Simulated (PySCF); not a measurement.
## Electronic structure of C$_{4}$H$_{12}$NPSi$_{3}$ in real space

```xyz
21

C     0.6001    4.0860    1.8224
C     1.1541    3.1157    1.3774
Si    1.9381    1.6156    0.6327
P     0.4213    0.7023   -0.7252
Si    1.4613   -1.2029   -1.2571
C     0.2490   -2.3249   -2.1846
Si   -1.0410    0.0197    0.8194
N    -2.0916   -1.0231   -0.0519
C    -3.2405   -0.9032   -0.5261
H     0.1240    4.9385    2.2157
H     3.0871    2.0187   -0.1828
H     2.3554    0.7322    1.7317
H     2.5949   -0.8082   -2.1043
H     1.9985   -1.8929   -0.0731
H     0.7066   -3.2779   -2.4310
H    -0.6340   -2.5117   -1.5797
H    -0.0773   -1.8597   -3.1108
H    -0.4865   -0.8885    1.8240
H    -1.5852    1.2285    1.4464
H    -3.6570   -1.7146   -1.1190
H    -3.8862   -0.0328   -0.3900
```

Geometry: GFN2-xTB.

Method: PBE0/pcSseg-1, SCF density, gas phase, non-relativistic in PySCF 2.14.0.

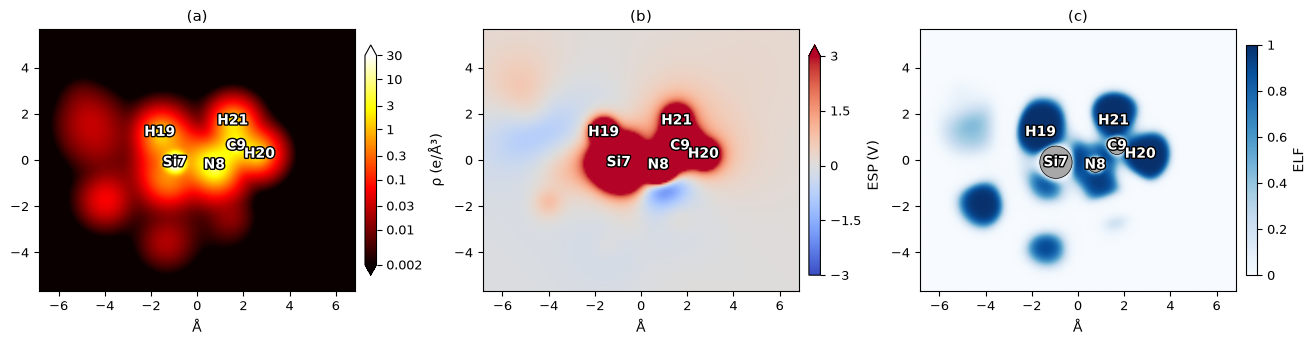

Figure 1. (a) total electron density; (b) molecular electrostatic potential; (c) ELF on the plane of atoms H20, C9 and H21. Grey discs cover the atomic cores in the ELF map.

Question: Interpret the plot.

Answer:
- Atoms in the plane: Si, N, C and H.
- C–N (1.25 Å): ρ at the midpoint is about 2.8 e/Å³; the ELF peaks at about 0.90 between the atoms: a short, multiple covalent bond.
- Si–N (1.72 Å): the density is about 1.1 e/Å³ at the midpoint; the ELF peaks at about 0.90 between the atoms; a polar covalent bond.
- The ELF also peaks beside N8, away from the bonds: lone-pair regions.
- In this plane, outside the dense part of the molecule, the potential is most negative (−1.8 V) near N8.

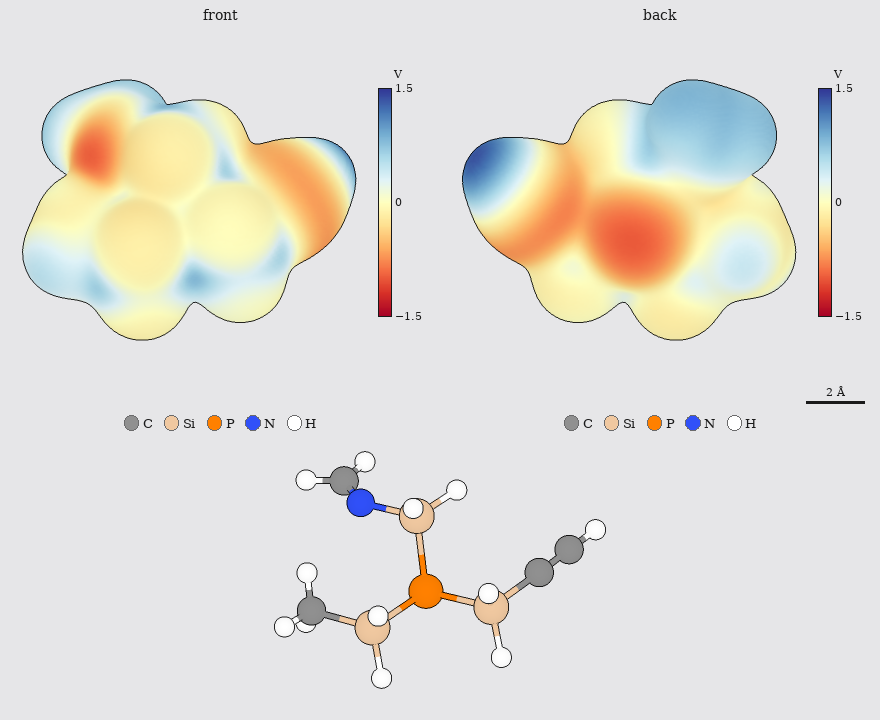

Figure 2. The molecular electrostatic potential painted on the density surface at 0.001 e/bohr³, seen from the front and from behind; the colour scale runs from red (negative) to blue (positive). The bare structure is drawn below in the same view.

Question: Where is the surface potential most negative and most positive?

Answer: The most negative region (about −1.0 V) lies over P4 and N8, the most positive (about +1.3 V) over H10.

The PBE0/pcSseg-1 NMR shielding run behind this (21 atoms in its input) took 2.4 min of wall time on one thread of Arm Neoverse N1, with a peak memory of 1.1 GiB. The host was shared with other jobs, which can slow a run.
